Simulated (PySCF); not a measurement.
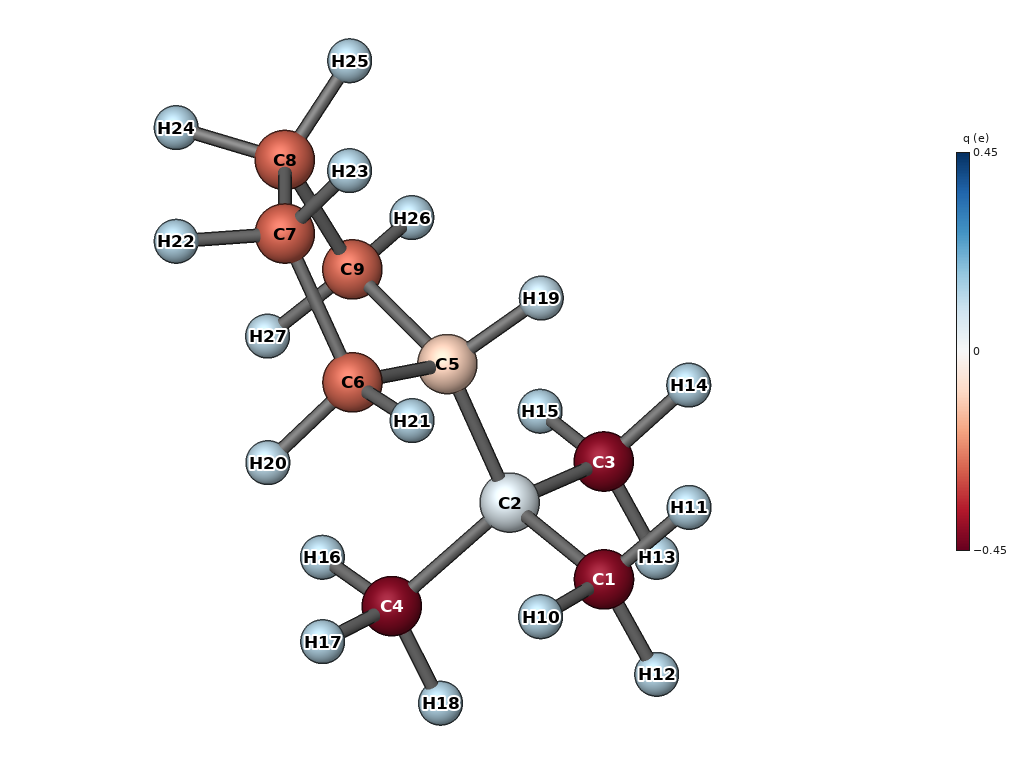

Atoms are coloured by their IAO charges. The geometry was computed by an optimisation with PBE0-D3(BJ)/def2-SVP. No frequency run is at hand to confirm it as a minimum. Level of theory: PBE0/pcSseg-1, gas phase (PySCF 2.14.0).

Give the IAO charges atom by atom.

```tsv
atom	value (e)
C1	−0.40
C2	0.05
C3	−0.40
C4	−0.41
C5	−0.10
C6	−0.26
C7	−0.26
C8	−0.26
C9	−0.26
H10	0.13
H11	0.13
H12	0.13
H13	0.13
H14	0.13
H15	0.13
H16	0.13
H17	0.13
H18	0.13
H19	0.11
H20	0.12
H21	0.13
H22	0.13
H23	0.13
H24	0.13
H25	0.13
H26	0.13
H27	0.12
```

The PBE0/pcSseg-1 NMR shielding run behind this (27 atoms in its input) took 1.9 min of wall time on one thread (processor not recorded).
